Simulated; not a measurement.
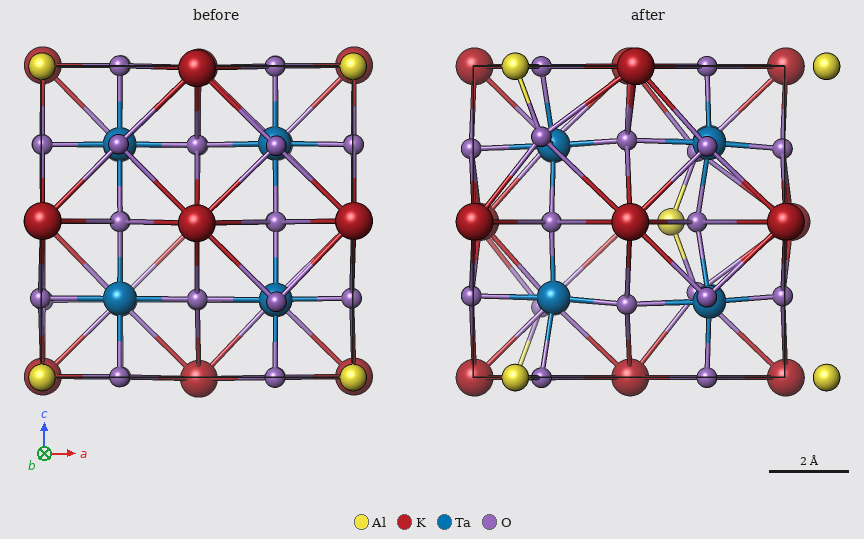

The structure of a defect cell of composition Al₂K₆Ta₈O₂₄ before (left) and after (right) a relaxation, at one scale.

The picture is a ball-and-stick view of the cell of the calculation (origin shifted), seen along the b axis.

Theory: DFT, PBEsol, PAW, plane waves. (plane-wave cutoff 420 eV; k-point mesh 1 × 1 × 1; mesh shifted by (0.25, 0.25, 0.25); collinear spin; atoms relaxed in a fixed cell; force threshold 0.03 eV/Å; at most 80 steps)

### Summarise the run.

The atom that moves furthest is an Al atom (1.08 Å along +a). Largest moves by element: Al 1.08 Å, O 0.35 Å, K 0.18 Å, Ta 0.09 Å. The cell stays as it was. Some distances before and after: Al–K 4.015 → 3.086 Å, Al–O 2.852 → 1.925 Å, Al–O 2.831 → 1.925 Å, Al–O 2.811 → 1.925 Å. New bonds form: Al–O (2.79 → 1.93 Å), Al–O (2.80 → 1.92 Å), Al–O (2.81 → 1.93 Å), Al–O (2.82 → 1.92 Å). Among the angles between lasting bonds that change: Ta–O–Ta 179.2° → 158.4°, Ta–O–Ta 177.7° → 158.4°, Ta–O–Ta 177.3° → 158.4°. Over 15 geometry steps the energy falls by 1.674 eV per cell of the calculation. Largest force component: 1.1 eV/Å at the start, 0.023 eV/Å at the end. The program noted that the starting moments weren't kept.

Limits of the set-up: the periodic images lie only 8.0 Å apart, so the values are limited by the cell's size.

Cost: the PBEsol relaxation behind this (40 atoms in its input) took 2.1 min (wall time) on 7 threads of Arm Neoverse V2. The command was `dft run in.yaml --threads 7 --pin off --max-ram 13300MiB --runs-dir r --events-out ev --progress --plain`. The host was shared with other jobs. The program was a development build.
